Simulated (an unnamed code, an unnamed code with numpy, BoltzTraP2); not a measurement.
# Band extrema and thermoelectric coefficients of LiLuSe2 (invented, CuAu-ordered zincblende type), part 3 of 3

How do electrons and holes move in LiLuSe2 (invented, CuAu-ordered zincblende type)? Find the band edges, their curvature and the transport coefficients against doping.

unnamed code; DFT PBE, scalar-relativistic, plane waves, PAW.

So far, gap on the ground-state mesh (eV): step 2 (a first look on a coarse mesh) 2.62; step 3 (relaxation) 2.95; step 6 (bands over the whole zone) 2.95.

### Step 10. Boltzmann transport at constant relaxation time

Boltzmann transport with one relaxation time: doping only moves the chemical potential, and τ drops out of the Seebeck and Hall coefficients.

This step: DFT PBE, scalar-relativistic, plane waves, PAW (unnamed code with numpy post-processing).

This step gave:

| Quantity | Value |
| --- | --- |
| hole density-of-states mass at 300 K | 3.66 m_e, all valleys |
| electron density-of-states mass at 300 K | 2.55 m_e, all valleys; rough where light |
| gap used | 2.926 eV |

Rigid bands, constant relaxation time; rows that the mesh does not resolve are left out; y agrees with x. Transport, by row, the first 40 of 48 rows:

| T (K) | doping (cm^-3, + holes) | mu - E_VBM (eV) | S x (uV/K) | S z (uV/K) | sigma/tau x (1/(Ω m s)) | sigma/tau z (1/(Ω m s)) | kappa_e/tau x (W/(m K s)) | kappa_e/tau z (W/(m K s)) | S² sigma/tau x (W/(m K² s)) | S² sigma/tau z (W/(m K² s)) | R_H, B along z (cm³/C) | Lorenz number (1e-8 V²/K²) | conductivity mass (m_e) | minority/majority carriers | mean S with tau ~ 1/DOS (uV/K) |
| --- | --- | --- | --- | --- | --- | --- | --- | --- | --- | --- | --- | --- | --- | --- | --- |
| 300 | -1.00e21 | 3.085 | -69.5 | -50.4 | 2.27e19 | 2.48e19 | 1.58e14 | 1.65e14 | 1.10e11 | 6.29e10 | -0.00628 | 2.29 | 1.21 | 2.60e-53 | -41.8 |
| 300 | -3.00e20 | 2.982 | -143.8 | -120.8 | 5.63e18 | 8.16e18 | 3.56e13 | 4.58e13 | 1.16e11 | 1.19e11 | -0.0236 | 2.01 | 1.31 | 4.60e-51 | -115.8 |
| 300 | -1.00e20 | 2.934 | -227.1 | -207.1 | 1.76e18 | 2.78e18 | 1.07e13 | 1.40e13 | 9.09e10 | 1.19e11 | -0.0747 | 1.87 | 1.34 | 8.90e-50 | -197.2 |
| 300 | -3.00e19 | 2.897 | -325.6 | -308.3 | 5.23e17 | 8.43e17 | 3.11e12 | 4.05e12 | 5.55e10 | 8.01e10 | -0.251 | 1.81 | 1.34 | 1.30e-48 | -294.3 |
| 300 | -1.00e19 | 2.866 | -418.5 | -402.3 | 1.74e17 | 2.82e17 | 1.03e12 | 1.33e12 | 3.05e10 | 4.56e10 | -0.754 | 1.79 | 1.34 | 1.20e-47 | -386.7 |
| 300 | -3.00e18 | 2.835 | -521.7 | -505.8 | 5.23e16 | 8.46e16 | 3.07e11 | 3.99e11 | 1.42e10 | 2.16e10 | -2.51 | 1.78 | 1.34 | 1.40e-46 | -489.6 |
| 300 | -1.00e18 | 2.806 | -616.1 | -600.4 | 1.74e16 | 2.82e16 | 1.02e11 | 1.33e11 | 6.62e9 | 1.02e10 | -7.54 | 1.78 | 1.34 | 1.30e-45 | -584 |
| 300 | -1.00e17 | 2.747 | -814.5 | -798.8 | 1.74e15 | 2.82e15 | 1.02e10 | 1.33e10 | 1.16e9 | 1.80e9 | -75.4 | 1.78 | 1.34 | 1.30e-43 | -782.3 |
| 300 | 1.00e17 | 0.1931 | 863.9 | 856 | 1.22e15 | 1.28e15 | 7.35e9 | 6.93e9 | 9.12e8 | 9.39e8 | 98.2 | 1.94 | 2.27 | 1.30e-43 | 805.2 |
| 300 | 1.00e18 | 0.1336 | 665.5 | 657.7 | 1.22e16 | 1.28e16 | 7.36e10 | 6.93e10 | 5.41e9 | 5.54e9 | 9.81 | 1.94 | 2.27 | 1.30e-45 | 606.8 |
| 300 | 3.00e18 | 0.1051 | 570.9 | 563.1 | 3.66e16 | 3.84e16 | 2.21e11 | 2.08e11 | 1.19e10 | 1.22e10 | 3.27 | 1.94 | 2.27 | 1.40e-46 | 512.3 |
| 300 | 1.00e19 | 0.0736 | 467.6 | 459.7 | 1.22e17 | 1.28e17 | 7.37e11 | 6.94e11 | 2.67e10 | 2.71e10 | 0.98 | 1.94 | 2.27 | 1.20e-47 | 409 |
| 300 | 3.00e19 | 0.0442 | 374 | 366 | 3.66e17 | 3.83e17 | 2.22e12 | 2.09e12 | 5.12e10 | 5.13e10 | 0.326 | 1.95 | 2.27 | 1.30e-48 | 315.7 |
| 300 | 1.00e20 | 0.0096 | 273.9 | 265.6 | 1.22e18 | 1.27e18 | 7.52e12 | 7.02e12 | 9.14e10 | 8.95e10 | 0.0966 | 1.98 | 2.28 | 1.00e-49 | 216.4 |
| 300 | 3.00e20 | -0.0283 | 189.4 | 179.9 | 3.63e18 | 3.73e18 | 2.34e13 | 2.14e13 | 1.30e11 | 1.21e11 | 0.0312 | 2.07 | 2.31 | 8.10e-51 | 133.1 |
| 300 | 1.00e21 | -0.0878 | 116.2 | 102.2 | 1.18e19 | 1.15e19 | 8.24e13 | 7.08e13 | 1.59e11 | 1.20e11 | 0.00847 | 2.24 | 2.41 | 2.40e-52 | 56.7 |
| 600 | -1.00e21 | 3.072 | -128.3 | -94 | 2.33e19 | 2.32e19 | 3.08e14 | 2.58e14 | 3.84e11 | 2.05e11 | -0.00638 | 2.08 | 1.21 | 9.10e-27 | -80.1 |
| 600 | -3.00e20 | 2.956 | -217.9 | -183.5 | 6.30e18 | 7.64e18 | 7.81e13 | 7.46e13 | 2.99e11 | 2.57e11 | -0.0223 | 1.9 | 1.25 | 2.90e-25 | -172.6 |
| 600 | -1.00e20 | 2.883 | -308.8 | -274.9 | 2.02e18 | 2.60e18 | 2.45e13 | 2.41e13 | 1.93e11 | 1.97e11 | -0.0686 | 1.83 | 1.27 | 3.50e-24 | -263.8 |
| 600 | -3.00e19 | 2.816 | -411.1 | -377.6 | 5.98e17 | 7.87e17 | 7.19e12 | 7.12e12 | 1.01e11 | 1.12e11 | -0.23 | 1.81 | 1.28 | 4.40e-23 | -366.1 |
| 600 | -1.00e19 | 2.757 | -505.4 | -472 | 1.99e17 | 2.63e17 | 2.38e12 | 2.36e12 | 5.08e10 | 5.86e10 | -0.693 | 1.8 | 1.28 | 4.00e-22 | -460.3 |
| 600 | -3.00e18 | 2.694 | -609 | -575.7 | 5.95e16 | 7.89e16 | 7.13e11 | 7.08e11 | 2.21e10 | 2.62e10 | -2.31 | 1.8 | 1.28 | 4.50e-21 | -563.9 |
| 600 | -1.00e18 | 2.638 | -703.6 | -670.3 | 1.98e16 | 2.63e16 | 2.37e11 | 2.36e11 | 9.82e9 | 1.18e10 | -6.94 | 1.79 | 1.28 | 4.10e-20 | -658.6 |
| 600 | -1.00e17 | 2.518 | -902 | -868.7 | 1.98e15 | 2.63e15 | 2.37e10 | 2.36e10 | 1.61e9 | 1.99e9 | -69.4 | 1.79 | 1.28 | 4.10e-18 | -857 |
| 600 | 1.00e17 | 0.4483 | 974.4 | 949.9 | 1.12e15 | 1.04e15 | 1.26e10 | 9.33e9 | 1.07e9 | 9.37e8 | 84.6 | 1.76 | 2.57 | 4.10e-18 | 893.1 |
| 600 | 1.00e18 | 0.3292 | 776 | 751.5 | 1.12e16 | 1.04e16 | 1.26e11 | 9.33e10 | 6.77e9 | 5.86e9 | 8.46 | 1.76 | 2.57 | 4.10e-20 | 694.7 |
| 600 | 3.00e18 | 0.2723 | 681.3 | 656.8 | 3.37e16 | 3.11e16 | 3.79e11 | 2.80e11 | 1.57e10 | 1.34e10 | 2.82 | 1.76 | 2.57 | 4.50e-21 | 600.1 |
| 600 | 1.00e19 | 0.2099 | 577.7 | 553.2 | 1.12e17 | 1.04e17 | 1.26e12 | 9.32e11 | 3.75e10 | 3.17e10 | 0.845 | 1.76 | 2.57 | 4.10e-22 | 496.5 |
| 600 | 3.00e19 | 0.1526 | 483.5 | 458.9 | 3.37e17 | 3.10e17 | 3.79e12 | 2.79e12 | 7.87e10 | 6.53e10 | 0.281 | 1.76 | 2.58 | 4.50e-23 | 402.2 |
| 600 | 1.00e20 | 0.0885 | 381.2 | 356.3 | 1.12e18 | 1.03e18 | 1.26e13 | 9.26e12 | 1.63e11 | 1.30e11 | 0.0837 | 1.76 | 2.59 | 3.90e-24 | 299.8 |
| 600 | 3.00e20 | 0.0266 | 290.6 | 264.9 | 3.33e18 | 3.00e18 | 3.73e13 | 2.73e13 | 2.81e11 | 2.11e11 | 0.0274 | 1.76 | 2.63 | 3.90e-25 | 208.9 |
| 600 | 1.00e21 | -0.0515 | 199 | 171.3 | 1.07e19 | 9.21e18 | 1.18e14 | 8.55e13 | 4.25e11 | 2.70e11 | 0.0077 | 1.75 | 2.75 | 2.60e-26 | 117 |
| 900 | -1.00e21 | 3.049 | -171.6 | -126.8 | 2.38e19 | 2.11e19 | 4.40e14 | 3.04e14 | 7.00e11 | 3.39e11 | -0.00635 | 1.92 | 1.23 | 1.10e-17 | -111.4 |
| 900 | -3.00e20 | 2.911 | -266.8 | -222.5 | 6.73e18 | 6.95e18 | 1.22e14 | 9.12e13 | 4.79e11 | 3.44e11 | -0.0217 | 1.82 | 1.24 | 2.10e-16 | -208.3 |
| 900 | -1.00e20 | 2.813 | -359.2 | -315.2 | 2.19e18 | 2.37e18 | 3.93e13 | 3.01e13 | 2.83e11 | 2.36e11 | -0.0659 | 1.79 | 1.25 | 2.20e-15 | -301.3 |
| 900 | -3.00e19 | 2.715 | -462.2 | -418.3 | 6.53e17 | 7.18e17 | 1.16e13 | 8.99e12 | 1.39e11 | 1.26e11 | -0.221 | 1.77 | 1.25 | 2.60e-14 | -404.4 |
| 900 | -1.00e19 | 2.629 | -556.7 | -512.8 | 2.17e17 | 2.40e17 | 3.87e12 | 2.99e12 | 6.73e10 | 6.31e10 | -0.663 | 1.77 | 1.25 | 2.40e-13 | -498.9 |
| 900 | -3.00e18 | 2.535 | -660.3 | -616.5 | 6.51e16 | 7.20e16 | 1.16e12 | 8.97e11 | 2.84e10 | 2.74e10 | -2.21 | 1.77 | 1.25 | 2.70e-12 | -602.6 |
| 900 | -1.00e18 | 2.45 | -755 | -711.2 | 2.17e16 | 2.40e16 | 3.86e11 | 2.99e11 | 1.24e10 | 1.21e10 | -6.64 | 1.77 | 1.25 | 2.40e-11 | -697.3 |
| 900 | -1.00e17 | 2.271 | -953.4 | -909.6 | 2.17e15 | 2.40e15 | 3.86e10 | 2.99e10 | 1.97e9 | 1.99e9 | -66.4 | 1.77 | 1.25 | 2.40e-9 | -895.7 |

Mean of the diagonal. Seebeck coefficient against p-type doping:

| p-type doping (cm^-3) | 300 K (μV/K) | 600 K (μV/K) | 900 K (μV/K) |
| --- | --- | --- | --- |
| 1.0e17 | 861 | 966 | 1019 |
| 1.0e18 | 663 | 768 | 820 |
| 3.0e18 | 568 | 673 | 726 |
| 1.0e19 | 465 | 570 | 622 |
| 3.0e19 | 371 | 475 | 528 |
| 1.0e20 | 271 | 373 | 424 |
| 3.0e20 | 186 | 282 | 331 |
| 1.0e21 | 112 | 190 | 232 |

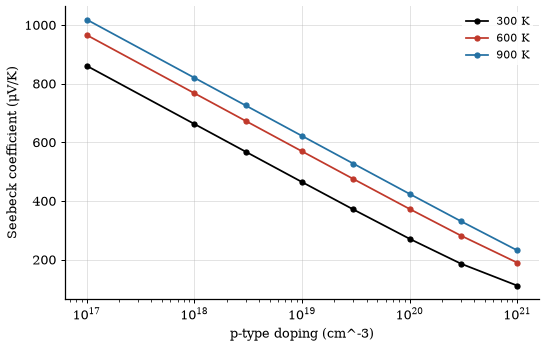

Seebeck coefficient, plotted against p-type doping.

The density of states has structure finer than the step of the table below, so its rows give means over 0.5 eV, whole bins alone (the curve runs from -1.5 to 4.42 eV). Peaks (eV: height): -1.12: 6.33, -0.80: 14.0, -0.64: 9.26, -0.42: 11.5, -0.24: 8.48, 3.86: 5.11.

Density of states against energy, zero at the valence-band maximum; means over each step:

| energy (eV) | density of states (states/eV/cell) |
| --- | --- |
| -1.0 | 6.60 |
| -0.5 | 6.94 |
| 0.0 | 1.64 |
| 0.5 | 0 |
| 1.0 | 0 |
| 1.5 | 0 |
| 2.0 | 0 |
| 2.5 | 0 |
| 3.0 | 0.628 |
| 3.5 | 2.94 |
| 4.0 | 3.65 |

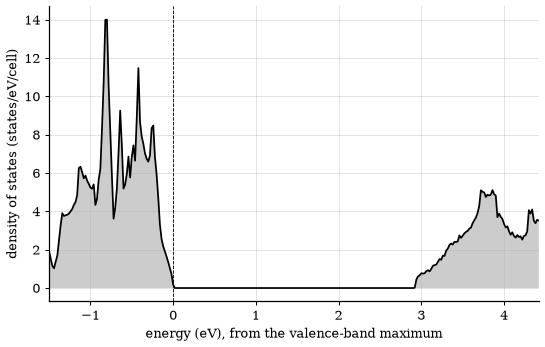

Density of states, plotted against energy.

Settings: bands on 14×14×10 points, 1384 star functions (5 a point), sums on 81×81×60; no shift of the gap.

The thermal density-of-states mass of electrons, 2.5 mₑ, agrees with 2.4 mₑ from the curvature and the valley count.

### Step 11. BoltzTraP2

BoltzTraP2 reads the same dense bands, as an independent check.

This step: DFT PBE, scalar-relativistic, plane waves, PAW; rigid bands, constant relaxation time (BoltzTraP2 26.3.1).

On the command line:

```sh
> btp2 -vv -n 2 interpolate -m 5 -e -0.12 -E 0.12 boltztrap.boltztrap
> btp2 -vv -n 2 integrate interpolation.bt2 250:800:250
```

Numbers of over 12 decimals in the logs are rounded to 6 here.

What it wrote:

```text
[... loader messages cut ...]
INFO    │ successfully loaded a VASP calculation
INFO    │ Fermi energy: 0.235848
INFO    │ Number of independent second-order linear response tensors: 2
INFO    │ Nvalence (before BANDANA) = 60.0
INFO    │ BANDANA output
INFO    │ 24 0.089373 0.120531 True
INFO    │ 25 0.108932 0.146531 True
INFO    │ 26 0.128114 0.157853 True
INFO    │ 27 0.139778 0.161354 True
INFO    │ 28 0.155046 0.182005 True
INFO    │ 29 0.155046 0.182005 True
INFO    │ 30 0.289692 0.340353 True
INFO    │ 31 0.290364 0.351040 True
INFO    │ 32 0.325462 0.356739 True
INFO    │ 33 0.344719 0.392991 True
INFO    │ Nvalence (after BANDANA chops off low and high lying bands) = 12.0
INFO    │ there are 216 irreducible k points in the input
INFO    │ 1080 irreducible k points have been requested
INFO    │ 16 unique rotations
INFO    │ 17280 total k points in the sphere
INFO    │ 1305 irreducible k points have been generated
INFO    │ the interpolation took 0.146 s
INFO    │ about to save the results to <dir>
INFO    │ saving the results took 0.0577 s
INFO    │ successfully loaded a BT2 calculation
INFO    │ Fermi energy: 0.235848
INFO    │ sucessfully loaded interpolation.bt2
INFO    │ rebuilding the bands took 0.225 s
INFO    │ computing the DOS took 0.166 s
INFO    │ smoothing the DOS took 0.000613 s
INFO    │ Temperatures: [250. 500. 750.]
INFO    │ Fermi level from DFT: 0.235848
INFO    │ Refined Fermi level: 0.235834
INFO    │ Intrinsic chemical potential for each T: [0.23583442 0.23583442 0.23583442]
INFO    │ Chemical potentials: [0.11141996 0.11181556 0.11221115 0.11260675 0.11300234 0.11339794
INFO    │  ...
INFO    │ computing the FD moments took 0.167 s
INFO    │ trace output file: interpolation.trace
INFO    │ conductivity/seebeck output file: interpolation.condtens
INFO    │ Hall coefficient output file: interpolation.halltens
INFO    │ JSON output file: interpolation.btj
```

Wall time 3.9 s (2 threads of Arm Neoverse V2, shared host); peak memory 0.68 GiB; 4.2 s of CPU time.

Resolved: 1.6 or more steps of the interpolation mesh to the thermal or Fermi wavevector, and some 400 points in the thermal shell; interpolated between the rows of .condtens and .halltens to the stated doping; y agrees with x. Transport, by row:

```
T (K)  doping (cm^-3, + holes)  mu - E_VBM (eV)  S x (uV/K)  S z (uV/K)  sigma/tau x (1/(Ω m s))  sigma/tau z (1/(Ω m s))  kappa_e/tau x (W/(m K s))  kappa_e/tau z (W/(m K s))  R_H xyz, B along z (cm³/C)  resolved by the mesh
  250                 -1.00e21            3.086       -55.9         -42                  2.28e19                  2.50e19                    1.33e14                    1.42e14                    -0.00626                   yes
  250                 -3.00e20            2.985      -129.2      -105.1                  5.34e18                  8.11e18                    2.96e13                    4.08e13                     -0.0246                   yes
  250                 -1.00e20             2.94      -204.3        -185                  1.68e18                  2.84e18                    8.82e12                    1.24e13                     -0.0779                   yes
  250                 -3.00e19            2.907      -300.6      -283.7                  5.03e17                  8.76e17                    2.52e12                    3.61e12                      -0.261                   yes
  250                 -1.00e19            2.882      -392.9      -376.4                  1.68e17                  2.95e17                    8.29e11                    1.20e12                      -0.784                   yes
  250                 -1.00e18            2.831      -590.2      -573.9                  1.69e16                  2.97e16                    8.23e10                    1.19e11                       -7.84                   yes
  250                  1.00e18           0.1051       638.6       632.3                  1.23e16                  1.31e16                    6.01e10                    6.02e10                        10.1                   yes
  250                  1.00e19            0.055       440.9       434.6                  1.23e17                  1.31e17                    6.05e11                    6.04e11                        1.01                   yes
  250                  3.00e19           0.0302       347.7       341.3                  3.68e17                  3.93e17                    1.83e12                    1.82e12                       0.335                   yes
  250                  1.00e20          2.00e-4       248.9       242.3                  1.22e18                  1.30e18                    6.20e12                    6.12e12                      0.0989                   yes
  250                  3.00e20           -0.034       166.5       159.3                  3.65e18                  3.81e18                    1.94e13                    1.87e13                      0.0317                   yes
  250                  1.00e21          -0.0912        96.7          87                  1.19e19                  1.17e19                    6.96e13                    6.31e13                     0.00865                   yes
  500                 -1.00e21            3.078      -110.5       -80.8                  2.32e19                  2.38e19                    2.59e14                    2.34e14                    -0.00635                   yes
  500                 -3.00e20            2.967      -198.4      -165.9                  6.06e18                  7.82e18                    6.27e13                    6.71e13                     -0.0227                   yes
  500                 -1.00e20            2.902      -287.9      -255.3                  1.92e18                  2.68e18                    1.95e13                    2.16e13                     -0.0707                   yes
  500                 -3.00e19            2.845      -389.5      -357.2                  5.67e17                  8.12e17                    5.71e12                    6.37e12                      -0.239                   yes
  500                 -1.00e19            2.796      -483.5      -451.3                  1.88e17                  2.71e17                    1.89e12                    2.11e12                      -0.718                   yes
  500                 -1.00e18            2.696      -681.5      -649.5                  1.88e16                  2.72e16                    1.88e11                    2.11e11                       -7.19                   yes
  500                  1.00e18           0.2599         747       726.6                  1.16e16                  1.13e16                    1.17e11                    9.12e10                        8.84                   yes
  500                  1.00e19           0.1604       548.9       528.5                  1.16e17                  1.13e17                    1.18e12                    9.13e11                       0.883                   yes
  500                  3.00e19           0.1124       454.8       434.3                  3.49e17                  3.38e17                    3.53e12                    2.74e12                       0.294                   yes
  500                  1.00e20           0.0583       353.1       332.2                  1.16e18                  1.12e18                    1.18e13                    9.09e12                      0.0873                   yes
  500                  3.00e20           0.0047         264         242                  3.45e18                  3.27e18                    3.53e13                    2.69e13                      0.0284                   yes
  500                  1.00e21          -0.0661       177.1       151.8                  1.12e19                  9.98e18                    1.14e14                    8.46e13                     0.00793                   yes
  750                 -1.00e21            3.062      -151.9      -111.5                  2.36e19                  2.22e19                    3.78e14                    2.85e14                    -0.00636                   yes
  750                 -3.00e20            2.936      -245.3      -204.5                  6.53e18                  7.31e18                    1.00e14                    8.47e13                      -0.022                   yes
  750                 -1.00e20             2.85      -337.3      -296.3                  2.11e18                  2.50e18                    3.20e13                    2.78e13                     -0.0674                   yes
  750                 -3.00e19            2.767      -440.1      -399.1                  6.25e17                  7.56e17                    9.43e12                    8.29e12                      -0.226                   yes
  750                 -1.00e19            2.695      -534.4      -493.5                  2.08e17                  2.52e17                    3.13e12                    2.76e12                       -0.68                   yes
  750                 -1.00e18            2.546      -732.6      -691.7                  2.07e16                  2.53e16                    3.11e11                    2.75e11                       -6.81                   yes
  750                  1.00e18            0.439       807.4       780.2                  1.05e16                  9.09e15                    1.25e11                    9.07e10                        8.03                   yes
  750                  1.00e19             0.29       609.1       581.9                  1.05e17                  9.08e16                    1.25e12                    9.10e11                       0.802                   yes
  750                  3.00e19           0.2186       514.7       487.5                  3.15e17                  2.72e17                    3.76e12                    2.73e12                       0.267                   yes
  750                  1.00e20           0.1394       411.8       384.5                  1.05e18                  8.99e17                    1.25e13                    9.04e12                      0.0796                   yes
  750                  3.00e20           0.0644       319.6         292                  3.11e18                  2.64e18                    3.68e13                    2.67e13                      0.0261                   yes
  750                  1.00e21           -0.026       223.1         195                  1.00e19                  8.14e18                    1.16e14                    8.39e13                     0.00746                   yes
```

### Step 12. Summary of results

* gap: 2.926 eV, indirect
* valence-band maximum: Z
* conduction-band minimum: k = (0.4, -0.5, 0)
* electron masses (mₑ): 0.899, 0.935, 1.06
* electron valleys: 4
* hole masses along [100], from the top branch down (mₑ): 4.69, 0.69
* hole masses along [001], from the top branch down (mₑ): 2.02, 2.02
* Seebeck coefficient at 300 K, n-type 1e19 cm⁻³ (x, y, z): -418, -418, -402 µV/K
* Seebeck coefficient at 300 K, p-type 1e19 cm⁻³ (x, y, z): 468, 468, 460 µV/K

**Reading.** LiLuSe2 (invented, CuAu-ordered zincblende type) has an indirect gap of 2.93 eV at this level, from Z to k = (0.4, -0.5, 0), with conductivity masses of 0.96 mₑ (from the curvature) for electrons and 2.3 mₑ (thermal average) for holes. The thermal electron mass at 300 K is 1.3 mₑ, far from the curvature value, so the band is not a simple parabola over kT or further valleys take part. A second conduction valley lies only 0.203 eV higher and fills at high doping or temperature. The valence top is 2-fold degenerate, so holes have several branches whose masses depend on direction. At 1e20 cm⁻³ and 300 K the power factor over τ is about equal for electrons and holes. Between 1e17 and 1e18 cm⁻³ the Seebeck coefficient of holes falls by 198 µV/K, the (k/e) ln 10 = 198 µV/K a decade of a non-degenerate gas. Semilocal functionals usually give gaps that are too small, and light masses that are too light along with them. Spin–orbit coupling is left out, which can shift and split bands of the heavier elements. The structure was built on a prototype and is not known to exist; its stability against other structures was not tested.

[Launcher and loader lines and one remark on files are left out of these logs.]

[Logs are printed without paths, hosts, clocks, repeated set-up lines and the standing remarks that a program may print on its own settings, such as how far it seeks lower states.]

[Hosts, paths, dates, database ids (printed as entryN), source tags and the programs' standing remarks are cut or masked in the printed files.]
